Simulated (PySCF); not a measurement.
# WOF: single-point calculation

WOF, multiplicity 4, computed with UKS-based PBE0, W def2-TZVP with ECP60, O def2-TZVP, F def2-TZVP; non-relativistic Hamiltonian with a scalar-relativistic core potential; density fitting (PySCF 2.14.0).

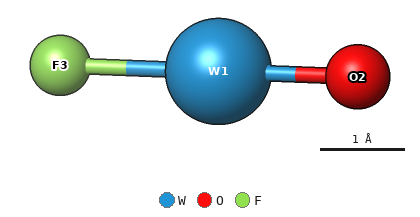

**Figure 1.** The input geometry (ball-and-stick view, seen at a tilt; atoms are numbered from 1 in the order of the input). Sticks mark near contacts. Bond lengths as drawn: F–W 2.01 Å and O–W 1.77 Å.

**The input**
```python
from pyscf import gto, scf, dft
mol = gto.M(atom='''
W      0.000000     0.000000     0.000000
O      0.000000     0.000000    -1.770000
F      0.000000     0.000000     2.010000''',
    basis={'W': 'def2-TZVP', 'O': 'def2-TZVP', 'F': 'def2-TZVP'},
    ecp={'W': 'def2-TZVP'},
    charge=0, spin=3)
mf = dft.UKS(mol, xc='PBE0')
mf.grids.atom_grid = (50, 194)
aux = {'W': 'def2-universal-JKFIT', 'O': 'def2-universal-JKFIT', 'F': 'def2-universal-JKFIT'}
mf = mf.density_fit(auxbasis=aux)
mf.conv_tol = 1e-08
mf.diis_space = 10
mf.max_cycle = 60
mf.init_guess = 'minao'
mf.verbose = 4
mf.kernel()
```

The script is an equivalent of the set-up of the self-consistent field. The run itself was carried out by a driver, which started from the orbitals of the step before it where there was one and computed the further properties.

Hardware: 4 threads of Arm Neoverse V2, 24 GiB of memory available, shared host.

Launch command:
```bash
OMP_NUM_THREADS=4 python axn.py task.json out
```

**The program's output**
```
init E= -223.032824649223
  alpha nocc = 17  HOMO = -0.288773318666065  LUMO = -0.240370438106424
  beta  nocc = 14  HOMO = -0.60062117750831  LUMO = -0.295180442461612
cycle= 1 E= -241.638795926811  delta_E= -18.6  |g|= 1.03  |ddm|= 5.18
  alpha nocc = 17  HOMO = -0.13243132173126  LUMO = -0.0522400163520058
  beta  nocc = 14  HOMO = -0.273791985959304  LUMO = -0.257312290429465
cycle= 2 E= -233.762721983097  delta_E= 7.88  |g|= 3.76  |ddm|= 2.73
  alpha nocc = 17  HOMO = -0.233452288748378  LUMO = -0.0240666602153315
  beta  nocc = 14  HOMO = -0.328599818099473  LUMO = -0.117311362927602
  HOMO = -0.233452288748  LUMO = -0.117311362928  gap/eV = 3.16036
cycle= 3 E= -242.047055373193  delta_E= -8.28  |g|= 0.214  |ddm|= 2.46
  alpha nocc = 17  HOMO = -0.306235348104695  LUMO = -0.092028185865515
  beta  nocc = 14  HOMO = -0.380239117446131  LUMO = -0.155526052811874
  HOMO = -0.306235348105  LUMO = -0.155526052812  gap/eV = 4.10101
cycle= 4 E= -242.060252031431  delta_E= -0.0132  |g|= 0.184  |ddm|= 0.389
  alpha nocc = 17  HOMO = -0.293301150715263  LUMO = -0.0656803313921023
  beta  nocc = 14  HOMO = -0.372598346146875  LUMO = -0.137303501806773
  HOMO = -0.293301150715  LUMO = -0.137303501807  gap/eV = 4.24491
cycle= 5 E= -242.06921170958  delta_E= -0.00896  |g|= 0.108  |ddm|= 0.138
  alpha nocc = 17  HOMO = -0.287675326921026  LUMO = -0.0560911106182031
  beta  nocc = 14  HOMO = -0.362885229654602  LUMO = -0.130894547768211
  HOMO = -0.287675326921  LUMO = -0.130894547768  gap/eV = 4.26622
cycle= 6 E= -242.073312678899  delta_E= -0.0041  |g|= 0.022  |ddm|= 0.0566
  alpha nocc = 17  HOMO = -0.287762593074931  LUMO = -0.0560572386528653
  beta  nocc = 14  HOMO = -0.367020114463909  LUMO = -0.129782010663668
  HOMO = -0.287762593075  LUMO = -0.129782010664  gap/eV = 4.29887
cycle= 7 E= -242.073639786971  delta_E= -0.000327  |g|= 0.00627  |ddm|= 0.0168
  alpha nocc = 17  HOMO = -0.287183216859882  LUMO = -0.0544226357560394
  beta  nocc = 14  HOMO = -0.36784598877428  LUMO = -0.128545924899978
  HOMO = -0.28718321686  LUMO = -0.1285459249  gap/eV = 4.31674
cycle= 8 E= -242.07375251148  delta_E= -0.000113  |g|= 0.00346  |ddm|= 0.0154
  alpha nocc = 17  HOMO = -0.287373620166403  LUMO = -0.0542020370414406
  beta  nocc = 14  HOMO = -0.368383880342919  LUMO = -0.128445992136186
  HOMO = -0.287373620166  LUMO = -0.128445992136  gap/eV = 4.32464
cycle= 9 E= -242.073779800072  delta_E= -2.73e-05  |g|= 0.00182  |ddm|= 0.00743
  alpha nocc = 17  HOMO = -0.287387627245014  LUMO = -0.0539884252689403
  beta  nocc = 14  HOMO = -0.368620976481931  LUMO = -0.128306792098645
  HOMO = -0.287387627245  LUMO = -0.128306792099  gap/eV = 4.32881
cycle= 10 E= -242.073788899548  delta_E= -9.1e-06  |g|= 0.000421  |ddm|= 0.00587
  alpha nocc = 17  HOMO = -0.287375835847225  LUMO = -0.0539453401635264
  beta  nocc = 14  HOMO = -0.368610431796905  LUMO = -0.12828251221881
  HOMO = -0.287375835847  LUMO = -0.128282512219  gap/eV = 4.32915
cycle= 11 E= -242.073789293763  delta_E= -3.94e-07  |g|= 0.000349  |ddm|= 0.00124
  alpha nocc = 17  HOMO = -0.287366114286409  LUMO = -0.0539209967237896
  beta  nocc = 14  HOMO = -0.368633369634043  LUMO = -0.128267262610258
  HOMO = -0.287366114286  LUMO = -0.12826726261  gap/eV = 4.32930
cycle= 12 E= -242.07378936374  delta_E= -7e-08  |g|= 4.05e-05  |ddm|= 0.000346
  alpha nocc = 17  HOMO = -0.287365405708003  LUMO = -0.0539230376292276
  beta  nocc = 14  HOMO = -0.368638842134395  LUMO = -0.128267075188958
  HOMO = -0.287365405708  LUMO = -0.128267075189  gap/eV = 4.32929
cycle= 13 E= -242.073789364773  delta_E= -1.03e-09  |g|= 9.99e-06  |ddm|= 4.93e-05
  alpha nocc = 17  HOMO = -0.287366269841253  LUMO = -0.0539241885486993
  beta  nocc = 14  HOMO = -0.368635684393665  LUMO = -0.12826821911078
  HOMO = -0.287366269841  LUMO = -0.128268219111  gap/eV = 4.32928
```

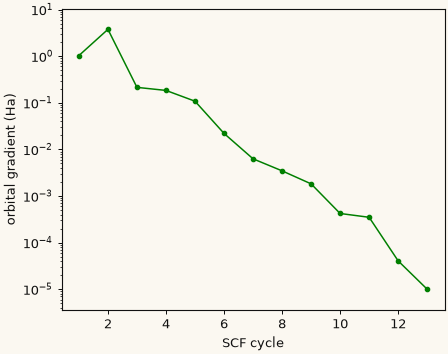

**Figure 2.** Convergence of the self-consistent field: orbital gradient against the SCF cycle. The residual comes down, with one marked jump up, by a factor of about 4, at step 2.

```
Extra cycle  E= -242.073789364399  delta_E= 3.74e-10  |g|= 3.27e-05  |ddm|= 2.16e-05
converged SCF energy = -242.073789364399  <S^2> = 3.8052358  2S+1 = 4.0275232
```

**Summary**

- outcome: converged
- SCF energy: −242.073789 hartree
- wall time: 8.4 s (CPU time 26 s)
- peak memory: 0.4 GiB
